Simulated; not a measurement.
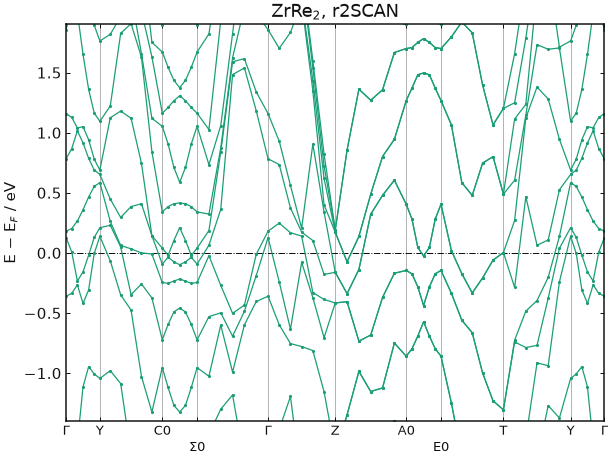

Band structure. Energies are counted from the Fermi level. The path runs straight from each named point to the next. The path has few k points, so lines between them are rough.

System: ZrRe$_{2}$, space group Cmcm (No. 63), 6 atoms in the cell, a structure borrowed from another compound.

Space group Cmcm (No. 63). a = 3.542 Å, b = 13.996 Å, c = 3.515 Å, α = 90.00°, β = 90.00°, γ = 90.00°
```
atom  site  symmetry       x       y       z
  Re    4c       m2m  0.0000  0.7500  0.2500
  Zr    4c       m2m  0.5000  0.6060  0.2500
  Re    4c       m2m  0.5000  0.9410  0.2500
```

DFT with r2SCAN, PAW plane waves, no spin polarisation, 8×8×8 k mesh, 500 eV cutoff, Fermi-Dirac smearing of 0.039 eV.

Is there a gap at the Fermi level?

Answer. A metal: bands cross the Fermi level along this path.

The structure was built from a prototype or by substitution, so it need not be a known phase. The atoms aren't at rest in this cell (largest force 3.3 eV/Å), so the relaxed material can differ. The cell is at 66 GPa in this functional. Spin-orbit coupling is left out, which matters for Re.

Timing: the run behind this (6 atoms in its input) needed 3.8 min (wall time) on one thread (processor not recorded). The program was a development build.
